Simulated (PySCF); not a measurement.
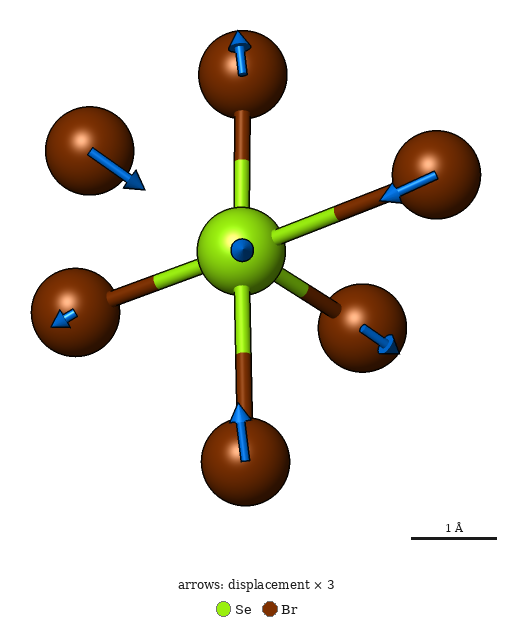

A relaxation of SeBr6 (charge −2). The starting structure is drawn; blue arrows show the displacements, magnified 3 times. The two geometries are superimposed by the best rigid fit.

The picture is a ball-and-stick view, seen face on.

The start comes from GFN2-xTB. Its atoms were then displaced at random by about 0.03 Å.

Method: PySCF, PBE0-D3(BJ)/def2-SVP geometry optimisation, gas phase. 

What happened in the run?

The largest move after the best rigid fit is that of a Br atom, 0.27 Å. By element the largest moves are Br 0.27 Å, Se 0.16 Å. Among the contacts that change: Br–Se 2.923 → 2.614 Å, Br–Se 2.309 → 2.611 Å, Br–Se 2.903 → 2.613 Å, Br–Se 2.351 → 2.612 Å. Bond angles that change, for instance: Br–Se–Br 176.5° → 179.9°, Br–Se–Br 87.0° → 90.0°, Br–Se–Br 92.8° → 90.0°. The energy falls by 80.8 kJ/mol in 10 geometry steps.

Limits of the set-up: the basis has no diffuse functions, which an anion needs.

Cost: the PBE0-D3(BJ)/def2-SVP geometry optimisation behind this (7 atoms in its input) took 9.9 min of wall time on one thread of AMD EPYC 7R43, with a peak memory of 2.3 GiB. The host was shared with other jobs, which can slow a run.
